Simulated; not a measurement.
AsRhBr6

Input file:

```
crystal:
  lattice:
    - [5.1136944755, 0.0, 0.0]
    - [0.0, 5.1136944755, 0.0]
    - [0.0, 0.0, 6.8639807438]
  atoms:
    - { symbol: As, position: [0.0, 0.0, 0.5] }
    - { symbol: Rh, position: [0.0, 0.0, 0.0] }
    - { symbol: Br, position: [0.5, 0.5, 0.0] }
    - { symbol: Br, position: [0.5, 0.5, 0.5] }
    - { symbol: Br, position: [0.5, 0.0, 0.2379094029] }
    - { symbol: Br, position: [0.5, 0.0, 0.7620905971] }
    - { symbol: Br, position: [0.0, 0.5, 0.2379094029] }
    - { symbol: Br, position: [0.0, 0.5, 0.7620905971] }
kpoints:
  mp_grid: { grid: [6, 6, 4] }
  band_path:
    path:
      - [0.0, 0.0, 0.0]
      - [0.0, 0.5, 0.0]
      - [0.5, 0.5, 0.0]
      - [0.0, 0.0, 0.5]
      - [0.0, 0.5, 0.5]
      - [0.5, 0.5, 0.5]
    npoints: 1
hamiltonian:
  xc: r2scan
  dispersion: rvv10
scf:
  occupations: { method: fermi_dirac, width: 0.03 }
  n_extra_bands: 6
output:
  forces: true
  stress: true
  eigenvalues: true
  write_density: true
  write_potential: true
  elf: true
  volumetric_format: npy
```

Launched as:

```sh
dft run input.yaml --threads 4 --pin off --max-ram 4608MiB --backend cpu --events-out ev --progress --plain --runs-dir out
```

Below, planes, directions and counts refer to the conventional cell (a = 5.11 Å, b = 5.11 Å, c = 6.86 Å, α = 90.00°, β = 90.00°, γ = 90.00°).

Space group P4/mmm; a cell that goes back to a database of computed crystals (as listed there, or changed since), not necessarily the ambient phase; started from the TiAlNi6-123 prototype, which need not be the ambient phase; computed without spin polarisation.

Level of theory: DFT, r2SCAN+rVV10, plane waves, PAW.

**Predict the valence pseudo-density and electron localisation function between the atoms.**

Rh–Br (3.03 Å): ρ at the midpoint is about 0.18 e/Å³; the ELF is about 0.20 at the midpoint.
As–Br (3.13 Å): the density is about 0.17 e/Å³ at the midpoint; the ELF is about 0.25 at the midpoint.
As–Rh (3.43 Å): ρ at the midpoint is about 0.1 e/Å³; the ELF is about 0.15 at the midpoint (no localised pair shows between them).

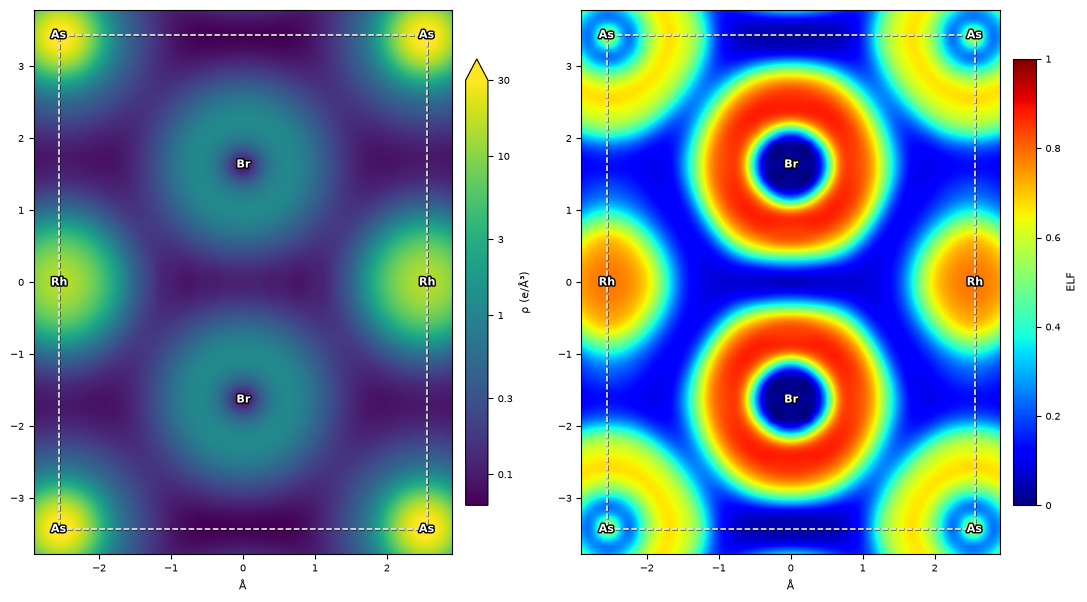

Computed valence pseudo-density and electron localisation function on the (010) plane of the conventional cell, in this order. 

Core electrons are frozen (PAW), and the valence fields are smoothed inside the atomic spheres.

The r2SCAN+rVV10 single point behind this (8 atoms in its input) took 43 s on 4 threads of Intel Xeon at 2.5 GHz (Skylake/Cascade Lake), with a peak memory of 1.2 GiB. The host was shared, and the program was a development build.
